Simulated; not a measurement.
# MoS: magnetic order and moments

Aim, for MoS: find which magnetic order is lowest.

Computed with an electronic-structure code (DFT PBE+U, scalar-relativistic, plane waves, PAW, unless a step's input says otherwise).

10 further runs of the same task are left out: 10 that didn't finish. Runs told in other sessions of the task aren't counted.

**1. The system as given**

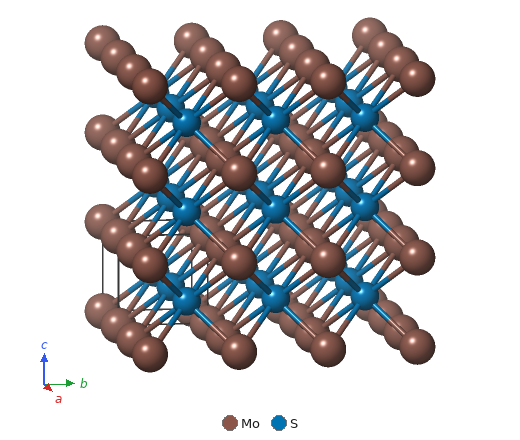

Start, viewed slightly off an axis; molybdenum brown, sulfur blue. 3×3×3 cells are drawn. Atoms on the faces are drawn again on the opposite ones.

Coordinates:

```cif
data_structure
_symmetry_space_group_name_H-M 'Pm-3m'
_symmetry_Int_Tables_number 221
_cell_length_a 3.1141
_cell_length_b 3.1141
_cell_length_c 3.1141
_cell_angle_alpha 90.000
_cell_angle_beta 90.000
_cell_angle_gamma 90.000
_cell_volume 30.20
loop_
_atom_site_label
_atom_site_type_symbol
_atom_site_symmetry_multiplicity
_atom_site_Wyckoff_symbol
_atom_site_fract_x
_atom_site_fract_y
_atom_site_fract_z
_atom_site_occupancy
Mo1 Mo 1 a 0.00000 0.00000 0.00000 1
S1 S 1 b 0.50000 0.50000 0.50000 1
```

It is the result of an earlier relaxation at this level (volume 15.10 Å³/atom; gap on the mesh: none (metal), site moments up to 1.7 μB).

The structure is invented: a known structure type filled with these elements, not a reported compound.

**2. Relaxation, start: no spin polarisation**

Contents of input.yaml:

```yaml
crystal:
  lattice:
    - [3.1141191185, 0.0, 0.0]
    - [0.0, 3.1141191185, 0.0]
    - [0.0, 0.0, 3.1141191185]
  atoms:
    - { symbol: Mo, position: [0.0, 0.0, 0.0] }
    - { symbol: S, position: [0.5, 0.5, 0.5] }
basis:
  ecutwfc: 420
kpoints:
  mp_grid: { grid: [14, 14, 14] }
hamiltonian:
  xc: pbe
  hubbard: { sites: [{ species: Mo, l: d, u_eff: 4.38 }] }
scf:
  occupations: { method: gaussian, width: 0.1 }
output:
  forces: true
  stress: true
  eigenvalues: true
relax:
  adjacent_minimum: "off"
  f_tol: 0.01
  max_steps: 60
  cell: { stress_tol: 0.05 }
```

Launch:

```sh
dft run input.yaml --threads 1 --pin off --max-ram 2560MiB --backend cpu --events-out ev --progress --plain --runs-dir out
```

Log:

```text
Warning: RAYON_NUM_THREADS=1 ignored (pool sized by the plan → 1); use --threads N
Mo: projections on atomic orbitals take those of the free atom [Ar 3d10] 4s2 4p6 4d5 5s1, of charge +0.00 (hamiltonian.pseudopotentials.projection_atoms); the dataset's partial waves leave at most 6.0e-6 of an orbital's norm unspanned inside its sphere
S: projections on atomic orbitals take those of the free atom [Ne] 3s2 3p4, of charge +0.00 (hamiltonian.pseudopotentials.projection_atoms); the dataset's partial waves leave at most 1.6e-7 of an orbital's norm unspanned inside its sphere
Engine: dft, x86_64-unknown-linux-gnu
Pseudopotentials: kind: paw
Pseudopotential: Mo, paw, valence charge 14, recommended cutoff 420 eV (normal), Mo.paw
Pseudopotential: S, paw, valence charge 6, recommended cutoff 420 eV (normal), S.paw
Functional definition: PBE
  parameter kappa = 0.804
  parameter beta = 0.06672455060314922
  exchange = pbe_x(kappa = kappa, mu = beta*pi^2/3)
  correlation = pbe_c(beta = beta)
Crystal: 2 atoms, lattice volume = 30.200 Å³
Basis set: ecut = 420 eV, 619 PW (Γ), exchange–correlation on 48×48×48 points (8 copies of the dense FFT grid, shifted against one another)
Bands: 14, of which v1, the nominal top of the filled ones, is band 10 counted from 1 (9 counted from 0)
Symmetry: 48 space group operations
Space group: Pm-3m (ITA 221), of the structure as read, at distance tolerance 3.1e-5 Å
k-points: 120 of 2744
Non-local potential: Mo, projectors of the file, l = 0: 3, l = 1: 2, l = 2: 2, l = 3: 1
Non-local potential: S, projectors of the file, l = 0: 2, l = 1: 2, l = 2: 2
PAW form: soft (Blöchl's): semilocal exchange-correlation on the pseudo side does not see the compensation charge
PAW one-centre angular grid: Mo, 590 points (default); XC on 64 Gauss nodes
PAW one-centre angular grid: S, 110 points (default); XC on 64 Gauss nodes
Initial density: superposition of atomic densities (chi_scale 0.1, normalization cell, long waves kept (reshape's long-wave potential 0.00 eV rms))
Initial wavefunctions: pseudopotential atomic-orbital guess
Functional: x = pbe(κ = 0.804, μ = 0.2195149727645171), c = pbe(β = 0.06672455060314922)
SCF iter   1: F=—  HF=-5853.068933 eV  |F-HF|=—  |Δ(HF+E_count)|=         —  Δρ=5.85e-2  dr2=1.38e0  ethr=3.10e-3  ⟨swp⟩=5.2  Hψ=9022  notcnv=0
preconditioner: auto → none  [metal: Δε(μ)=0.014 eV  Ē_g=8.463 eV  σ=0.100 eV  W_gap=0.08  n_scr=6 (ndim 8)  ℏωp=23.4 eV  f_vac=0.000  D(μ)=1.75/eV (n_scr^D=18)  sad-step TF]
SCF iter   2: F=—  HF=-5852.884650 eV  |F-HF|=—  |Δ(HF+E_count)|=   1.84e-1  Δρ=2.86e-2  dr2=1.98e-1  ethr=3.10e-3  ⟨swp⟩=2.5  Hψ=3710  notcnv=0  defer=21
SCF iter   3: F=—  HF=-5852.978437 eV  |F-HF|=—  |Δ(HF+E_count)|=   9.38e-2  Δρ=1.58e-2  dr2=9.31e-2  ethr=9.92e-4  ⟨swp⟩=2.0  Hψ=2831  notcnv=0  defer=22
SCF iter   4: F=—  HF=-5852.996878 eV  |F-HF|=—  |Δ(HF+E_count)|=   1.84e-2  Δρ=6.70e-3  dr2=4.79e-3  ethr=4.65e-4  ⟨swp⟩=2.0  Hψ=2993  notcnv=0  defer=18
SCF iter   5: F=—  HF=-5853.016921 eV  |F-HF|=—  |Δ(HF+E_count)|=   2.00e-2  Δρ=4.37e-3  dr2=6.48e-3  ethr=2.40e-5  ⟨swp⟩=2.0  Hψ=2398  notcnv=0  defer=18
SCF iter   6: F=—  HF=-5853.021413 eV  |F-HF|=—  |Δ(HF+E_count)|=   4.49e-3  Δρ=8.49e-4  dr2=4.06e-4  ethr=2.40e-5  ⟨swp⟩=2.0  Hψ=2434  notcnv=0  defer=18
SCF iter   7: F=—  HF=-5853.021347 eV  |F-HF|=—  |Δ(HF+E_count)|=   6.62e-5  Δρ=4.02e-5  dr2=2.89e-7  ethr=2.03e-6  ⟨swp⟩=1.5  Hψ=2457  notcnv=0  defer=14
SCF iter   8: F=—  HF=-5853.021347 eV  |F-HF|=—  |Δ(HF+E_count)|=   1.20e-7  Δρ=7.64e-6  dr2=8.99e-9  ethr=5.00e-10  ⟨swp⟩=6.6  Hψ=8260  notcnv=0
SCF iter   9: F=-5853.021347 eV  HF=-5853.021347 eV  |F-HF|=2.64e-11  |Δ(HF+E_count)|=   3.88e-9  Δρ=1.04e-6  dr2=2.52e-10  ethr=4.49e-11  ⟨swp⟩=1.6  Hψ=5312  notcnv=0
SCF 1 converged in 9 iterations: F = -5853.021347 eV  dr2 = 2.52e-10
relax step   1: F+E_penalty+E_count = -5853.02134721 eV  Δ(F+E_penalty+E_count) = +0.000e0 eV  max|allowed force component| = 4.700e-30 eV/Å  Δτ_max = 0.0000 Å  P = -11.256 GPa  Ω = 30.200 Å³  (9 SCF iters, dr2 threshold 1.00e-7 eV, accepted)
Crystal: 2 atoms, lattice volume = 26.914 Å³
Basis set: ecut = 420 eV, 515 PW (Γ), exchange–correlation on 48×48×48 points (8 copies of the dense FFT grid, shifted against one another)
Initial density: handed on by an earlier stage of this run
Initial wavefunctions: those handed on with the density
iter 1 solved again at ethr=3.00e-5 eV; its pass at ethr=3.10e-3 eV (dr2=5.99e-3 eV) is discarded
SCF iter   1: F=—  HF=-5853.080146 eV  |F-HF|=—  |Δ(HF+E_count)|=         —  Δρ=8.59e-3  dr2=6.11e-3  ethr=3.00e-5  ⟨swp⟩=1.9  Hψ=11421  notcnv=0
preconditioner: auto → none  [metal: Δε(μ)=0.050 eV  Ē_g=9.127 eV  σ=0.100 eV  W_gap=0.27  n_scr=6 (ndim 8)  ℏωp=24.8 eV  f_vac=0.000  D(μ)=1.42/eV (n_scr^D=18)]
SCF iter   2: F=—  HF=-5853.100016 eV  |F-HF|=—  |Δ(HF+E_count)|=   1.99e-2  Δρ=7.32e-3  dr2=6.76e-3  ethr=3.00e-5  ⟨swp⟩=2.3  Hψ=2457  notcnv=0
SCF iter   3: F=—  HF=-5853.116953 eV  |F-HF|=—  |Δ(HF+E_count)|=   1.69e-2  Δρ=5.96e-3  dr2=6.95e-3  ethr=3.00e-5  ⟨swp⟩=2.6  Hψ=2845  notcnv=0
SCF iter   4: F=—  HF=-5853.127292 eV  |F-HF|=—  |Δ(HF+E_count)|=   1.03e-2  Δρ=9.75e-4  dr2=1.09e-4  ethr=3.00e-5  ⟨swp⟩=1.5  Hψ=2400  notcnv=0
SCF iter   5: F=—  HF=-5853.127461 eV  |F-HF|=—  |Δ(HF+E_count)|=   1.69e-4  Δρ=1.18e-4  dr2=3.09e-6  ethr=5.45e-7  ⟨swp⟩=2.1  Hψ=2759  notcnv=0
SCF iter   6: F=-5853.127462 eV  HF=-5853.127462 eV  |F-HF|=6.16e-8  |Δ(HF+E_count)|=   1.19e-6  Δρ=2.22e-5  dr2=9.94e-8  ethr=1.00e-9  ⟨swp⟩=3.3  Hψ=7629  notcnv=0
SCF 2 converged in 6 iterations: F = -5853.127462 eV  dr2 = 9.94e-8
relax step   2: F+E_penalty+E_count = -5853.12746200 eV  Δ(F+E_penalty+E_count) = -1.061e-1 eV  max|allowed force component| = 3.287e-31 eV/Å  Δτ_max = 0.0000 Å  P = +4.130 GPa  Ω = 26.914 Å³  energy of the carried Pulay correction = +6.335e-4 eV  (6 SCF iters, dr2 threshold 2.00e-7 eV, accepted)
Crystal: 2 atoms, lattice volume = 27.724 Å³
iter 1 solved again at ethr=1.24e-6 eV; its pass at ethr=3.10e-3 eV (dr2=2.47e-4 eV) is discarded
SCF iter   1: F=—  HF=-5853.132157 eV  |F-HF|=—  |Δ(HF+E_count)|=         —  Δρ=1.56e-3  dr2=2.84e-4  ethr=1.24e-6  ⟨swp⟩=1.6  Hψ=11003  notcnv=0
preconditioner: auto → none  [metal: Δε(μ)=0.015 eV  Ē_g=8.817 eV  σ=0.100 eV  W_gap=0.09  n_scr=6 (ndim 8)  ℏωp=24.4 eV  f_vac=0.000  D(μ)=1.65/eV (n_scr^D=18)]
SCF iter   2: F=—  HF=-5853.132703 eV  |F-HF|=—  |Δ(HF+E_count)|=   5.46e-4  Δρ=1.23e-3  dr2=3.02e-4  ethr=1.24e-6  ⟨swp⟩=2.1  Hψ=2348  notcnv=0
SCF iter   3: F=—  HF=-5853.133021 eV  |F-HF|=—  |Δ(HF+E_count)|=   3.18e-4  Δρ=8.45e-4  dr2=1.93e-4  ethr=1.24e-6  ⟨swp⟩=2.5  Hψ=2730  notcnv=0
SCF iter   4: F=—  HF=-5853.133170 eV  |F-HF|=—  |Δ(HF+E_count)|=   1.49e-4  Δρ=2.65e-4  dr2=5.88e-6  ethr=9.64e-7  ⟨swp⟩=2.0  Hψ=1985  notcnv=0
SCF iter   5: F=—  HF=-5853.133188 eV  |F-HF|=—  |Δ(HF+E_count)|=   1.89e-5  Δρ=4.38e-5  dr2=5.18e-7  ethr=2.94e-8  ⟨swp⟩=2.5  Hψ=2596  notcnv=0
SCF iter   6: F=-5853.133188 eV  HF=-5853.133188 eV  |F-HF|=4.42e-9  |Δ(HF+E_count)|=   1.50e-7  Δρ=6.97e-6  dr2=8.49e-9  ethr=1.00e-9  ⟨swp⟩=5.0  Hψ=7701  notcnv=0
SCF 3 converged in 6 iterations: F = -5853.133188 eV  dr2 = 8.49e-9
relax step   3: F+E_penalty+E_count = -5853.13318830 eV  Δ(F+E_penalty+E_count) = -5.726e-3 eV  max|allowed force component| = 2.630e-31 eV/Å  Δτ_max = 0.0000 Å  P = -1.588 GPa  Ω = 27.724 Å³  energy of the carried Pulay correction = +4.707e-4 eV  (6 SCF iters, dr2 threshold 2.00e-7 eV, accepted)
Crystal: 2 atoms, lattice volume = 27.494 Å³
iter 1 solved again at ethr=1.29e-7 eV; its pass at ethr=3.10e-3 eV (dr2=2.59e-5 eV) is discarded
SCF iter   1: F=—  HF=-5853.134350 eV  |F-HF|=—  |Δ(HF+E_count)|=         —  Δρ=4.72e-4  dr2=2.40e-5  ethr=1.29e-7  ⟨swp⟩=3.0  Hψ=11072  notcnv=0
preconditioner: auto → none  [metal: Δε(μ)=0.010 eV  Ē_g=8.891 eV  σ=0.100 eV  W_gap=0.06  n_scr=6 (ndim 8)  ℏωp=24.5 eV  f_vac=0.000  D(μ)=1.63/eV (n_scr^D=18)]
SCF iter   2: F=—  HF=-5853.134402 eV  |F-HF|=—  |Δ(HF+E_count)|=   5.25e-5  Δρ=3.81e-4  dr2=2.61e-5  ethr=1.20e-7  ⟨swp⟩=2.1  Hψ=2381  notcnv=0
SCF iter   3: F=—  HF=-5853.134439 eV  |F-HF|=—  |Δ(HF+E_count)|=   3.72e-5  Δρ=2.91e-4  dr2=2.57e-5  ethr=1.20e-7  ⟨swp⟩=2.2  Hψ=2715  notcnv=0
SCF iter   4: F=—  HF=-5853.134452 eV  |F-HF|=—  |Δ(HF+E_count)|=   1.25e-5  Δρ=7.15e-5  dr2=4.72e-7  ethr=1.20e-7  ⟨swp⟩=2.2  Hψ=2054  notcnv=0
SCF iter   5: F=-5853.134453 eV  HF=-5853.134453 eV  |F-HF|=8.51e-9  |Δ(HF+E_count)|=   1.05e-6  Δρ=7.12e-6  dr2=1.35e-8  ethr=1.00e-9  ⟨swp⟩=4.3  Hψ=5865  notcnv=0
SCF 4 converged in 5 iterations: F = -5853.134453 eV  dr2 = 1.35e-8
relax step   4: F+E_penalty+E_count = -5853.13445294 eV  Δ(F+E_penalty+E_count) = -1.265e-3 eV  max|allowed force component| = 2.235e-30 eV/Å  Δτ_max = 0.0000 Å  P = -0.094 GPa  Ω = 27.494 Å³  energy of the carried Pulay correction = +5.164e-4 eV  (5 SCF iters, dr2 threshold 2.00e-7 eV, accepted)
Crystal: 2 atoms, lattice volume = 27.480 Å³
iter 1 solved again at ethr=6.16e-10 eV; its pass at ethr=3.10e-3 eV (dr2=1.23e-7 eV) is discarded
SCF iter   1: F=—  HF=-5853.134459 eV  |F-HF|=—  |Δ(HF+E_count)|=         —  Δρ=2.97e-5  dr2=1.30e-7  ethr=6.16e-10  ⟨swp⟩=2.1  Hψ=10374  notcnv=0
preconditioner: auto → none  [metal: Δε(μ)=0.006 eV  Ē_g=8.896 eV  σ=0.100 eV  W_gap=0.03  n_scr=6 (ndim 8)  ℏωp=24.5 eV  f_vac=0.000  D(μ)=1.62/eV (n_scr^D=18)]
SCF iter   2: F=—  HF=-5853.134460 eV  |F-HF|=—  |Δ(HF+E_count)|=   1.87e-7  Δρ=2.45e-5  dr2=1.32e-7  ethr=6.16e-10  ⟨swp⟩=2.1  Hψ=2626  notcnv=0
SCF iter   3: F=—  HF=-5853.134460 eV  |F-HF|=—  |Δ(HF+E_count)|=   1.12e-7  Δρ=1.77e-5  dr2=8.75e-8  ethr=6.16e-10  ⟨swp⟩=2.4  Hψ=2626  notcnv=0
SCF iter   4: F=-5853.134460 eV  HF=-5853.134460 eV  |F-HF|=3.03e-9  |Δ(HF+E_count)|=   6.12e-8  Δρ=5.60e-6  dr2=2.78e-9  ethr=1.10e-10  ⟨swp⟩=3.0  Hψ=5800  notcnv=0
SCF 5 converged in 4 iterations: F = -5853.134460 eV  dr2 = 2.78e-9
relax step   5: F+E_penalty+E_count = -5853.13445985 eV  Δ(F+E_penalty+E_count) = -6.911e-6 eV  max|allowed force component| = 1.019e-30 eV/Å  Δτ_max = 0.0000 Å  P = -0.001 GPa  Ω = 27.480 Å³  energy of the carried Pulay correction = +5.192e-4 eV  (4 SCF iters, dr2 threshold 2.19e-8 eV, accepted)
Initial wavefunctions: pseudopotential atomic-orbital guess (no wavefunctions were taken with the density)
iter 1 solved again at ethr=5.45e-8 eV; its pass at ethr=3.10e-3 eV (dr2=1.09e-5 eV) is discarded
SCF iter   1: F=—  HF=-5853.133943 eV  |F-HF|=—  |Δ(HF+E_count)|=         —  Δρ=1.57e-4  dr2=8.93e-7  ethr=5.45e-8  ⟨swp⟩=3.1  Hψ=14012  notcnv=0
preconditioner: auto → none  [metal: Δε(μ)=0.006 eV  Ē_g=8.896 eV  σ=0.100 eV  W_gap=0.04  n_scr=6 (ndim 8)  ℏωp=24.5 eV  f_vac=0.000  D(μ)=1.62/eV (n_scr^D=18)]
SCF iter   2: F=—  HF=-5853.133943 eV  |F-HF|=—  |Δ(HF+E_count)|=   5.19e-7  Δρ=7.66e-5  dr2=2.00e-7  ethr=4.46e-9  ⟨swp⟩=2.0  Hψ=2785  notcnv=0
SCF iter   3: F=—  HF=-5853.133943 eV  |F-HF|=—  |Δ(HF+E_count)|=   2.45e-7  Δρ=1.80e-5  dr2=1.49e-7  ethr=9.98e-10  ⟨swp⟩=2.0  Hψ=2861  notcnv=0
SCF iter   4: F=—  HF=-5853.133943 eV  |F-HF|=—  |Δ(HF+E_count)|=   3.18e-8  Δρ=5.36e-6  dr2=1.97e-9  ethr=7.43e-10  ⟨swp⟩=2.5  Hψ=2462  notcnv=0
SCF iter   5: F=—  HF=-5853.133943 eV  |F-HF|=—  |Δ(HF+E_count)|=   2.24e-9  Δρ=1.00e-6  dr2=9.76e-11  ethr=9.85e-12  ⟨swp⟩=2.6  Hψ=2497  notcnv=0
SCF iter   6: F=—  HF=-5853.133943 eV  |F-HF|=—  |Δ(HF+E_count)|=  2.38e-10  Δρ=3.73e-7  dr2=1.44e-11  ethr=1.00e-12  ⟨swp⟩=5.2  Hψ=6525  notcnv=0
SCF iter   7: F=-5853.133943 eV  HF=-5853.133943 eV  |F-HF|=0.00e0  |Δ(HF+E_count)|=  4.00e-11  Δρ=3.15e-8  dr2=1.06e-13  ethr=1.00e-12  ⟨swp⟩=5.0  Hψ=6355  notcnv=0
SCF 6 converged in 7 iterations: F = -5853.133943 eV  dr2 = 1.06e-13
relax step   6: F+E_penalty+E_count = -5853.13394297 eV  Δ(F+E_penalty+E_count) = +5.169e-4 eV  max|allowed force component| = 6.245e-31 eV/Å  Δτ_max = 0.0000 Å  P = -0.002 GPa  Ω = 27.480 Å³  stress off target by 2.33e-3 GPa  SCF on the basis re-selected at this cell (its energy is not comparable with the rows above)  (7 SCF iters)
basis re-selected at this cell: Δ(F+E_penalty+E_count) = +5.169e-4 eV, ΔP = -0.001 GPa vs the last step (what re-selecting the basis moved, of the pressure what is left beyond the Pulay correction that the steps carried, after the strain that the cell walked since its last selection, with what the two solves' SCF thresholds leave and, on support functions, any second-order correction that the steps lacked; it is no measure of the basis error at this ecutwfc). This SCF's stress stands 2.33e-3 GPa from its target on what of the cell is left free (relax.cell.stress_tol is 5.00e-2 GPa) and its largest allowed force component is 6.25e-31 eV/Å (relax.f_tol is 1.00e-2 eV/Å): within both
SCF converged after 7 iterations
Free energy (F): -5853.133943 eV
Harris-Foulkes:  -5853.133943 eV  (|F-HF|=0.00e0)
Internal energy: -5853.125844 eV  (E = F + TS)
E sigma→0 (E₀):  -5853.129894 eV
Entropy (-TS):   -0.008099 eV (-4.049 meV/atom)
Fermi energy:    18.658758 eV
--- Per-component energies (eV) ---
  E_band       = -33.559435
  E_kinetic    = 553.516051
  E_local      = -925.852409  (includes V_loc(G=0)·N_el)
  E_nonlocal   = 172.082779
  E_hartree    = 318.366754
  E_xc         = -282.337489
  E_vxc        = -318.998481  (∫ρ·V_xc dr)
  E_hubbard    = 5.078522  (on-site DFT+U / exact-exchange correction)
  E_vhub       = -1.620247  (the Hubbard potential's part of the band-sum identity)
  E_paw        = -3802.028327  (= ΣΔE_a)
  E_vpaw       = -149.420669  (= ΣTr[D̂ρ^β])
  E_aug_tail   = 0.000031  (compensation charges beyond the density's cutoff)
  E_ewald      = -1891.951755
  E_smearing   = -0.008099  (= −TS)
  E_closure    = 0.000000  (closes the sum)
  Σ components = -5853.133943   (vs F -5853.133943, Δ=0.00e0)
--- Forces (eV/Å), atoms counted from 1 ---
  atom   1  Mo    -0.00000000    -0.00000000     0.00000000
  atom   2  S      0.00000000     0.00000000     0.00000000
  max |Σ_I F_I| component: 3.29e-31 eV/Å
--- Stress (GPa, compression-positive) ---
       -0.002333      -0.000000      -0.000000
       -0.000000      -0.002333      -0.000000
       -0.000000      -0.000000      -0.002333
  P = ⅓ Tr σ = -0.0023 GPa (-0.023 kbar)
--- Band table (eV; the first three rows and the last of 120) ---
  k-point 0: bands = ["-42.6807", "-16.6079", "-16.6079", "-16.6079", "1.8741", "13.6827", "13.6827", "16.2030", "16.2030", "16.2030", "19.6351", "19.6351", "19.6351", "22.7919"]
  k-point 1: bands = ["-42.6788", "-16.6311", "-16.6058", "-16.6058", "1.9474", "13.5216", "13.7284", "16.0799", "16.0799", "16.1793", "19.6579", "19.7895", "19.7895", "23.0884"]
  k-point 2: bands = ["-42.6740", "-16.6954", "-16.6000", "-16.6000", "2.1609", "12.9630", "13.8608", "15.7742", "15.7742", "16.3462", "19.7229", "20.1955", "20.1955", "23.7564"]
  k-point 119: bands = ["-42.5725", "-16.9123", "-16.9123", "-16.9123", "6.0300", "10.5192", "10.5192", "10.5192", "20.5401", "20.5401", "21.7814", "21.7814", "21.7814", "23.5349"]
Occupation matrices written to <dir>
--- Relaxed structure (5 steps of the walk, 5 accepted, 1 SCFs on fresh bases) ---
  F+E_penalty+E_count = -5853.13394297 eV   max|allowed force component| = 6.245e-31 eV/Å   (the final SCF, on the basis selected at the relaxed cell)
  cell:  # Å, volume = 27.4801 Å³
    - [3.017678902149868, 2.437505085865096e-33, -6.399704711036752e-34]
    - [6.399704711036752e-34, 3.017678902149868, -1.2839532962581572e-34]
    - [-1.2638915260041235e-34, -1.2839532962581572e-34, 3.017678902149868]
  atoms:
    - { symbol: Mo, position: [-5.153757962527301e-36, 6.442197453157662e-37, 4.4859074706206925e-49] }
    - { symbol: S, position: [0.5, 0.5, 0.5] }
```

Run time: 58 s. Hardware: 1 thread of Intel Xeon at 2.50GHz (Skylake/Cascade Lake), shared host; peak memory 0.4 GiB.

The steps of the relaxation:

| step | E - E(step 1) (eV/cell) | largest force component (eV/Å) | pressure (GPa) | volume (Å³) |
| --- | --- | --- | --- | --- |
| 1 | 0.0000 | 0.0000 | -11.26 | 30.20 |
| 2 | -0.1061 | 0.0000 | 4.13 | 26.91 |
| 3 | -0.1118 | 0.0000 | -1.59 | 27.72 |
| 4 | -0.1131 | 0.0000 | -0.09 | 27.49 |
| 5 | -0.1131 | 0.0000 | 0.00 | 27.48 |
| 6 | -0.1126 | 0.0000 | 0.00 | 27.48 |

Step 1 is the start. Step 6 repeats the geometry before it on a plane-wave basis chosen anew for that cell, so its energy need not be comparable with the rows above.

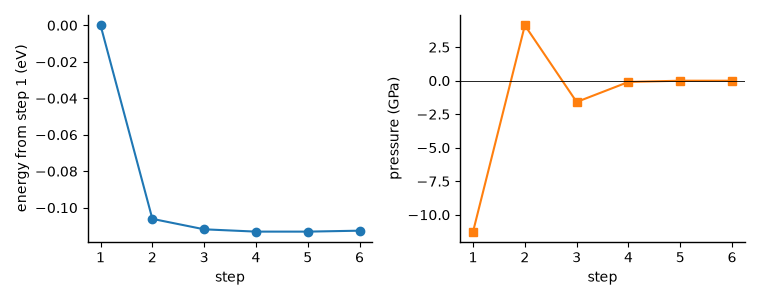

Energy and pressure along the relaxation.

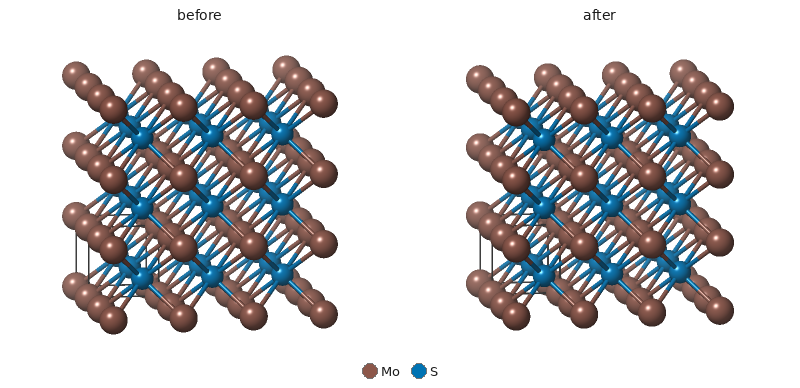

Before and after, at one scale.

|  | before | after | change |
| --- | --- | --- | --- |
| a (Å) | 3.114 | 3.018 | -3.1 % |
| b (Å) | 3.114 | 3.018 | -3.1 % |
| c (Å) | 3.114 | 3.018 | -3.1 % |
| volume (Å³/atom) | 15.10 | 13.74 | -9.0 % |
| shortest distance (Å) | 2.697 | 2.613 | -3.1 % |
| space group (0.01 Å) | Pm-3m | Pm-3m | same |

Forces and stress were held to the start's 48 operations: a distortion of lower symmetry was not tested.

Read-out: -2926.5649 eV/atom at zero smearing, volume 13.74 Å³/atom and no gap on the mesh. The log warns that the count of filled bands differs between k-points.

[end of part 1 of 2]
